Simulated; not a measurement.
# GeSiH4F (SMILES F[SiH][GeH3]) at UHF/3-21G

What is the vertical doublet–quartet gap of GeSiH4F at UHF/3-21G? 

The calculation is run with an electronic-structure code.

33 further runs of the same task are left out: 33 set aside as unsound or not needed. Runs told in other sessions of the task aren't counted.

## 1. The molecule

GeSiH4F has 7 atoms, charge 0, and is taken as a doublet. As SMILES, `F[SiH][GeH3]`. The shape is that of a PBE0-D4/def2-TZVP optimisation.

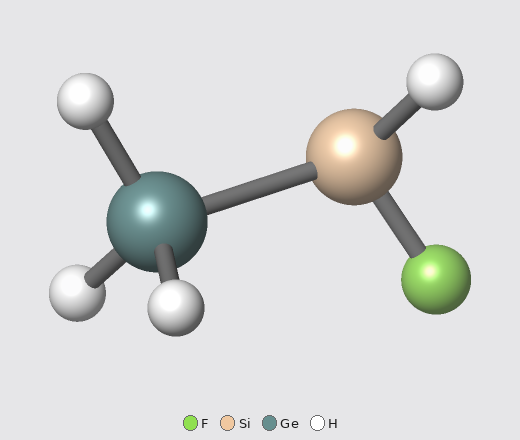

Viewed from a chosen angle; fluorine green, silicon light orange, germanium teal, hydrogen white.

## 2. A single-point energy at UHF/3-21G

in.yaml reads:

```yaml
crystal:
  periodic: [false, false, false]
  atoms:
    - symbol: F
      position_ang: [-0.828200, -1.797600, 1.409500]
    - symbol: Si
      position_ang: [-0.880400, -1.140500, -0.059400]
    - symbol: Ge
      position_ang: [0.333800, 0.913400, -0.081600]
    - symbol: H
      position_ang: [-0.325400, -2.158700, -1.001700]
    - symbol: H
      position_ang: [0.289700, 1.465200, -1.516000]
    - symbol: H
      position_ang: [-0.331000, 1.924700, 0.863100]
    - symbol: H
      position_ang: [1.802700, 0.725500, 0.340400]
basis:
  gaussian: {orbitals: 3-21G-spherical.json}
magnetization: {spin_polarized: true, initial_magnetization: 1}
hamiltonian: {xc: hf}
accuracy: high
output: {orbitals: {seedname: orbitals}}
```

The basis set 3-21G is read from a file made from the Basis Set Exchange's data (not shown).

Launch:

```
$ dft run in.yaml --threads 1 --pin off --max-ram 3480MiB --events-out events.jsonl --progress --plain --runs-dir runs
```

The program printed:

```text
Warning: RAYON_NUM_THREADS=1 ignored (pool sized by the plan → 1); use --threads N
Functional definition: HF
  name "HF"
  exchange = exact_x
  correlation = 0
989 factors; integrals over basis functions are off by at most 8.7e-9 eV
mean field evaluation 1: about -66773.8165 eV, gradient 1.7e1 eV
mean field evaluation 2: about -66773.8282 eV, gradient 1.7e1 eV
mean field evaluation 4: about -66775.3026 eV, gradient 1.4e0 eV
mean field evaluation 8: about -66775.3427 eV, gradient 1.5e-3 eV
mean field -66775.34268195 eV, -2453.9485816088 hartree, gradient 2.7e-8 eV, S^2 0.753404; 0 other end points of the search recorded, 0 dependent functions left out
reference -66775.34268195 eV, -2453.9485816088 hartree; 30, 29 occupied and 22, 23 virtual orbitals, 989 factors
Total energy: -66775.34268195 eV, -2453.9485816088 hartree
```

Wall time 1.7 s (1 thread of Arm Neoverse N1, shared host); peak memory 0.15 GiB.

## 3. The quartet

job.yaml reads:

```yaml
crystal:
  periodic: [false, false, false]
  atoms:
    - {symbol: F, position_ang: [-0.828200, -1.797600, 1.409500]}
    - {symbol: Si, position_ang: [-0.880400, -1.140500, -0.059400]}
    - {symbol: Ge, position_ang: [0.333800, 0.913400, -0.081600]}
    - {symbol: H, position_ang: [-0.325400, -2.158700, -1.001700]}
    - {symbol: H, position_ang: [0.289700, 1.465200, -1.516000]}
    - {symbol: H, position_ang: [-0.331000, 1.924700, 0.863100]}
    - {symbol: H, position_ang: [1.802700, 0.725500, 0.340400]}
basis:
  gaussian: {orbitals: 3-21G-spherical.json}
magnetization: {spin_polarized: true, initial_magnetization: 3}
hamiltonian: {xc: hf}
accuracy: high
output: {orbitals: {seedname: orbitals}}
```

The basis set 3-21G is read from a file made from the Basis Set Exchange's data (not shown).

Launch:

```
$ dft run job.yaml --threads 1 --pin off --max-ram 3480MiB --events-out events.jsonl --progress --plain --runs-dir runs
```

The program printed:

```text
Warning: RAYON_NUM_THREADS=1 ignored (pool sized by the plan → 1); use --threads N
Functional definition: HF
  name "HF"
  exchange = exact_x
  correlation = 0
989 factors; integrals over basis functions are off by at most 8.7e-9 eV
mean field evaluation 1: about -66766.2065 eV, gradient 1.7e1 eV
mean field evaluation 2: about -66766.2265 eV, gradient 1.7e1 eV
mean field evaluation 4: about -66768.0623 eV, gradient 2.2e0 eV
mean field evaluation 8: about -66768.2452 eV, gradient 3.8e-1 eV
mean field evaluation 16: about -66768.2931 eV, gradient 6.9e-6 eV
mean field evaluation 32: about -66767.5131 eV, gradient 5.5e0 eV
mean field evaluation 64: about -66767.3193 eV, gradient 3.9e0 eV
mean field evaluation 96: about -66766.3701 eV, gradient 1.7e0 eV
mean field evaluation 128: about -66767.9753 eV, gradient 1.1e0 eV
mean field evaluation 160: about -66766.6112 eV, gradient 8.9e-1 eV
mean field evaluation 192: about -66768.2931 eV, gradient 2.4e-5 eV
mean field -66768.29312894 eV, -2453.6895153139 hartree, gradient 5.6e-8 eV, S^2 3.761779; 2 other end points of the search recorded, 0 dependent functions left out
reference -66768.29312894 eV, -2453.6895153139 hartree; 31, 28 occupied and 21, 24 virtual orbitals, 989 factors
Total energy: -66768.29312894 eV, -2453.6895153139 hartree
```

Wall time 6.3 s (1 thread of Arm Neoverse N1, shared host); peak memory 0.16 GiB.

## 4. Outcome

At UHF/3-21G:

```
                                        quantity           value
                           doublet: total energy  -2453.94858 Eh
     doublet: HOMO energy (highest over α and β)        -8.85 eV
      doublet: LUMO energy (lowest over α and β)         0.72 eV
                                   doublet: ⟨S²⟩           0.753
                           quartet: total energy  -2453.68952 Eh
     quartet: HOMO energy (highest over α and β)        -3.66 eV
      quartet: LUMO energy (lowest over α and β)        -3.41 eV
                                   quartet: ⟨S²⟩           3.762
vertical energy of the quartet above the doublet        7.050 eV
```

What this shows: At this shape the quartet lies 7.05 eV (163 kcal/mol) above the doublet.
